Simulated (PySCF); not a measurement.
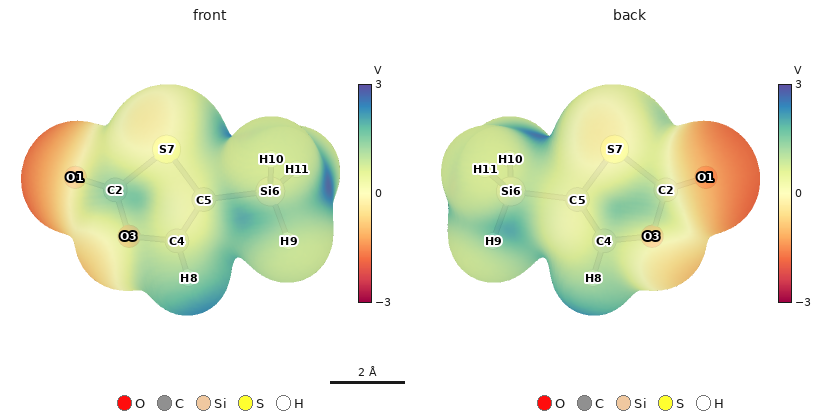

Figure 1: C₃H₄O₂SSi (SMILES O=c1occ([SiH3])s1). The molecular electrostatic potential painted on the density surface at 0.004 e/bohr³, seen from the front and from behind; red is negative and blue positive.

Geometry: GFN2-xTB.

Theory: PBE0/pcSseg-1, SCF density, gas phase, non-relativistic (PySCF).

Input file:

```
{"job": {"kind": "nmr", "xc": "PBE0", "basis": "pcSseg-1"}, "charge": 0, "multiplicity": 1}
O      3.418505    -0.599500     0.813818
C      2.311974    -0.309401     0.481698
O      1.980182     0.720164    -0.300813
C      0.644963     0.834473    -0.534580
C     -0.155077    -0.073186     0.032886
Si    -2.029138    -0.234851    -0.058779
S      0.828357    -1.193759     0.956520
H      0.368265     1.658909    -1.164495
H     -2.477881     0.864623    -0.910993
H     -2.551068    -0.125725     1.301093
H     -2.333657    -1.539077    -0.642319
```

Launched as:

```sh
OMP_NUM_THREADS=1 python probes_run.py task.json out
```

### Where is the surface potential most negative and most positive?

The most negative region (about −1.8 V) lies over O1, the most positive (about +2.5 V) over Si6. O1 is a likely acceptor of a hydrogen bond.

### What dipole moment does the calculation give?

Its dipole moment is 4.47 D.

Time and hardware: the PBE0/pcSseg-1 NMR shielding run behind this (11 atoms in its input) took 74 s of wall time on one thread of Intel Xeon at 2.5 GHz, with a peak memory of 0.71 GiB. The host was shared with other jobs.
